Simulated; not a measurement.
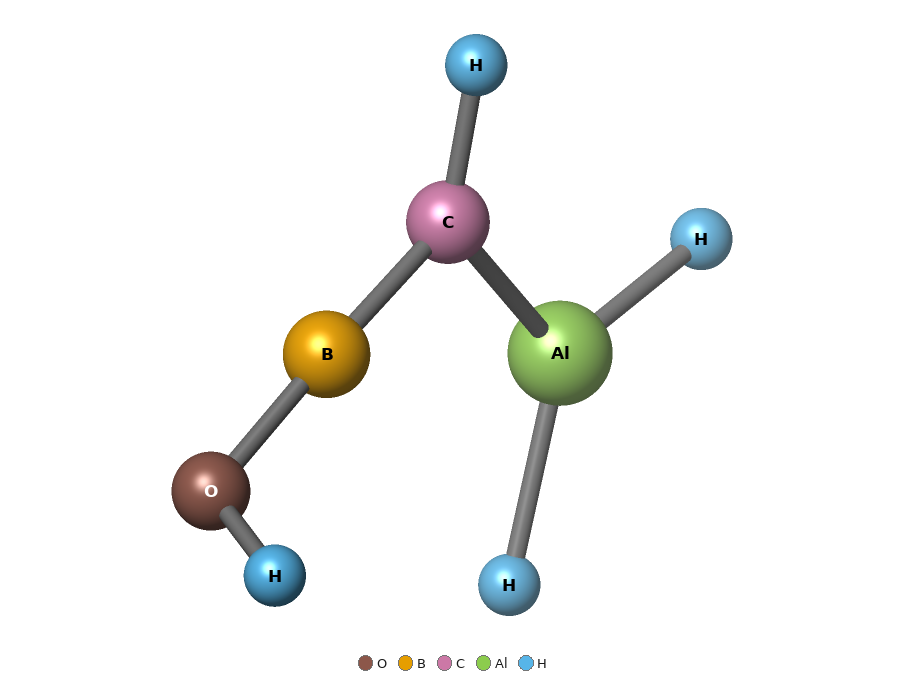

Computed geometry: PBE-D4/def2-SVP optimisation. No frequency run is at hand to confirm it as a minimum. Level of theory: RKS PBE-D4/def2-SVP.

What does the calculation give?

The species is CH₄AlBO.
- dipole moment: 3.09 D
- dispersion correction: −13.5 kJ/mol

Run time: the run behind this (8 atoms in its input) took 22 s of wall time on 2 threads of Arm Neoverse V1. The host was shared, so the time is rough. The program was a development build.
